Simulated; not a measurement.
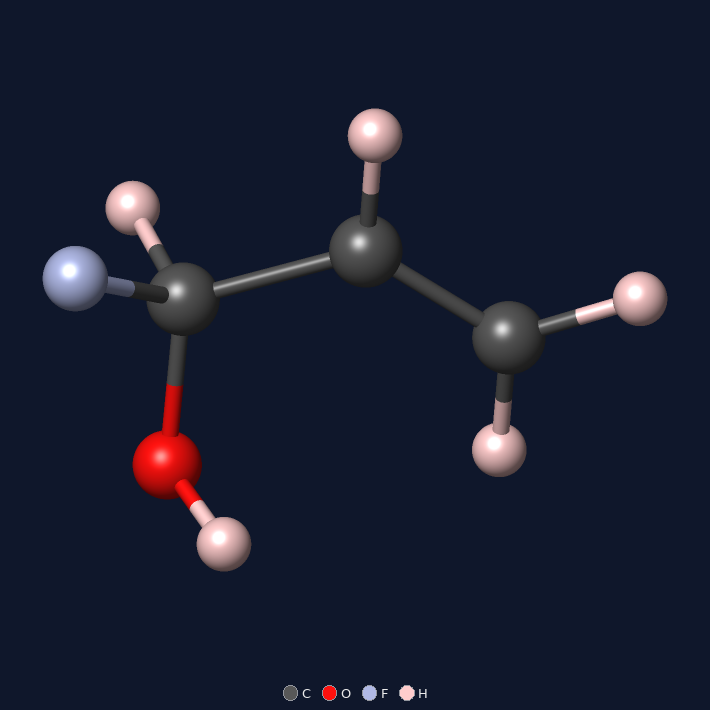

Simulated data, not a measurement (program: the program).

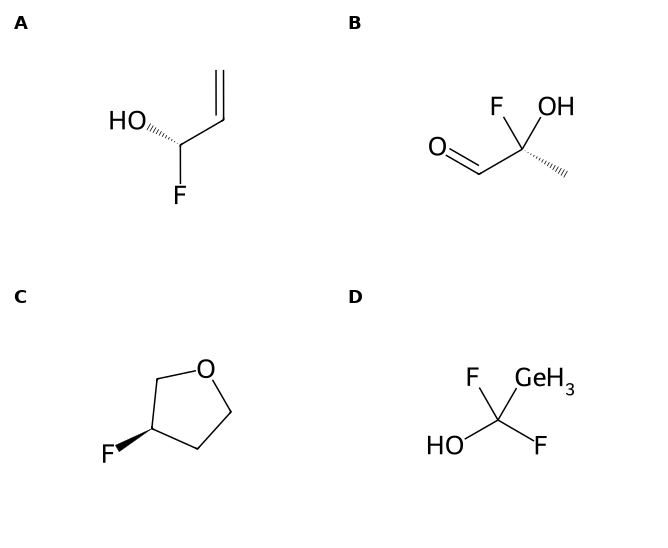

### Which structural formula matches the 3D model?

A, `C=C[C@@H](O)F`.

Run times: 4 timed runs behind this (inputs of 9 to 13 atoms) needed 13 to 47 s of wall time each, on 4 threads of various AMD EPYC and Arm Neoverse processors. The hosts were shared, and the program was a development build.
